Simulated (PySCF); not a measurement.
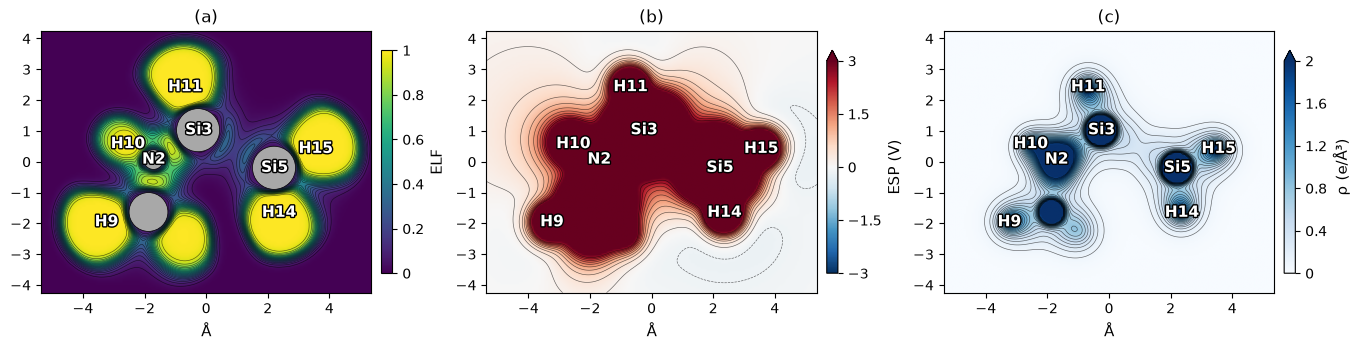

Figure 1: C₂H₁₁NSi₃ (SMILES [SiH3]N[SiH]1C[SiH2]C1). (a) electron localisation function; (b) molecular electrostatic potential; (c) total electron density on the plane of atoms H14, Si5 and H15. Grey discs cover the atomic cores in the ELF map.

Geometry: GFN2-xTB.

Computed with B3LYP/def2-SVPD, SCF density, gas phase in PySCF.

```yaml
atoms:
  - { symbol: Si, position_ang: [2.3157, -0.6083, 0.8782] }
  - { symbol: N, position_ang: [1.6396, 0.5873, -0.1722] }
  - { symbol: Si, position_ang: [-0.0248, 0.8336, -0.5953] }
  - { symbol: C, position_ang: [-0.9871, -0.8071, -0.8205] }
  - { symbol: Si, position_ang: [-2.0108, -0.4942, 0.7676] }
  - { symbol: C, position_ang: [-1.1570, 1.2152, 0.9059] }
  - { symbol: H, position_ang: [2.2923, -1.9311, 0.2415] }
  - { symbol: H, position_ang: [1.5459, -0.6503, 2.1224] }
  - { symbol: H, position_ang: [3.6985, -0.1882, 1.1151] }
  - { symbol: H, position_ang: [2.2935, 1.2167, -0.6026] }
  - { symbol: H, position_ang: [-0.0182, 1.7942, -1.7038] }
  - { symbol: H, position_ang: [-0.3717, -1.7018, -0.8009] }
  - { symbol: H, position_ang: [-1.5824, -0.8560, -1.7284] }
  - { symbol: H, position_ang: [-1.7120, -1.4120, 1.8712] }
  - { symbol: H, position_ang: [-3.4630, -0.4391, 0.5623] }
  - { symbol: H, position_ang: [-1.8293, 2.0561, 0.7569] }
  - { symbol: H, position_ang: [-0.6362, 1.3971, 1.8421] }
```

What does the map show?

Answer. The plane passes through N, Si and H nuclei. Si–N (1.73 Å): the density is about 1.1 e/Å³ at the midpoint; the ELF peaks at about 0.90 between the atoms; a polar covalent bond. N–H (1.00 Å): ρ at the midpoint is about 2.8 e/Å³; the ELF climbs to about 1 towards the hydrogen, as it does in any bond to H (an ordinary covalent bond to hydrogen). Si–H (1.47 Å): ρ at the midpoint is about 0.79 e/Å³; the ELF climbs to about 1 towards the hydrogen. The potential has no marked negative region in this plane.

Timing: the TDDFT B3LYP/def2-SVPD run behind this (17 atoms in its input) needed 26 s of wall time on one thread of AMD EPYC 9R45, with a peak memory of 0.88 GiB. The host was shared with other jobs.
